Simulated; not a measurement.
**Run report: K, single-point calculation**

- system: K (P6₃/mmc, 4 atoms in the cell)
- method: DFT, PBE, all-electron LAPW

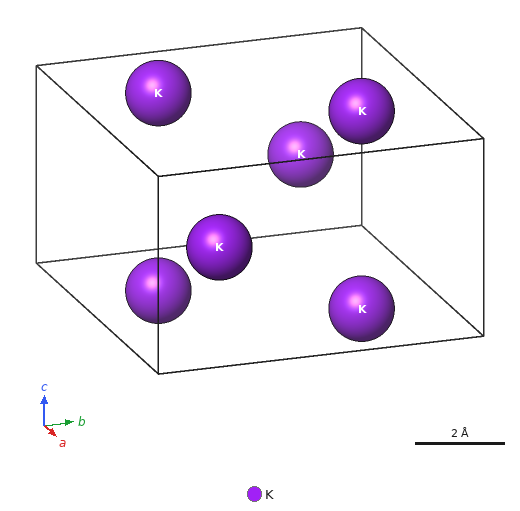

**Figure 1.** The input geometry (ball-and-stick view of the cell of the calculation, seen slightly off an axis). An atom can appear more than once, as a periodic image.

**Input**
```yaml
crystal:
  lattice:
    - [0.0, 8.137508418, 0.0]
    - [0.0, 0.0, 7.766317496]
    - [4.6981926756, 0.0, 0.0]
  atoms:
    - { symbol: Xx, position: [0.333333333, 0.25, 0.0] }
    - { symbol: K, position: [0.833333333, 0.25, 0.5] }
    - { symbol: K, position: [0.166666667, 0.75, 0.5] }
    - { symbol: K, position: [0.666666667, 0.75, 0.0] }
kpoints:
  mp_grid: { grid: [4, 5, 7] }
scf:
  occupations: { method: fermi_dirac, width: 0.05 }
  max_iter: 50
hamiltonian:
  xc: pbe
  pseudopotentials: { kind: all_electron, lapw: { basis_error: 0.001 } }
output:
  forces: true
  stress: true
  eigenvalues: true
```

Run on 1 thread of Intel Xeon (Sapphire Rapids), 192 GiB of memory available, shared host.

Command:
```bash
dft run input.yaml --threads 1 --pin off --max-ram 3584MiB --backend cpu --events-out ev --progress --plain --runs-dir out
```

**Log**
```
Error: YAML parse error: error: line 7 column 17: `Xx` is not an element symbol (H … Og, case-exact)
 --> <input>:7:17
  |
5 |     - [4.6981926756, 0.0, 0.0]
6 |   atoms:
7 |     - { symbol: Xx, position: [0.333333333, 0.25, 0.0] }
  |                 ^ `Xx` is not an element symbol (H … Og, case-exact)
8 |     - { symbol: K, position: [0.833333333, 0.25, 0.5] }
9 |     - { symbol: K, position: [0.166666667, 0.75, 0.5] }
  |
```

**Outcome**

| quantity | value |
| --- | --- |
| outcome | refused by the program |
| space group (tolerance 0.01 Å) | P6₃/mmc (194) |

**Diagnosis**

The input was spoiled on purpose: an unknown element (`crystal.atoms[0].symbol`). The program refused the input: “YAML parse error: error: line 7 column 17: `Xx` is not an element symbol (H … Og, case-exact) --> <input>:7:17 | 5 | - [4.6981926756, 0.0, 0.0] 6 | atoms: 7 | - { symbol: Xx, position: [0.333333333, 0.25, 0.0] } | ^ `Xx` is not an element symbol (H … Og, case-exact) 8 | - { symbol: K, position: [0.833333333, 0.25, …”

Time and hardware: the run behind this (4 atoms in its input) lasted 0.03 s of wall time on one thread of Intel Xeon Platinum 8488C (Sapphire Rapids). The machine was shared, and the program was a development build.
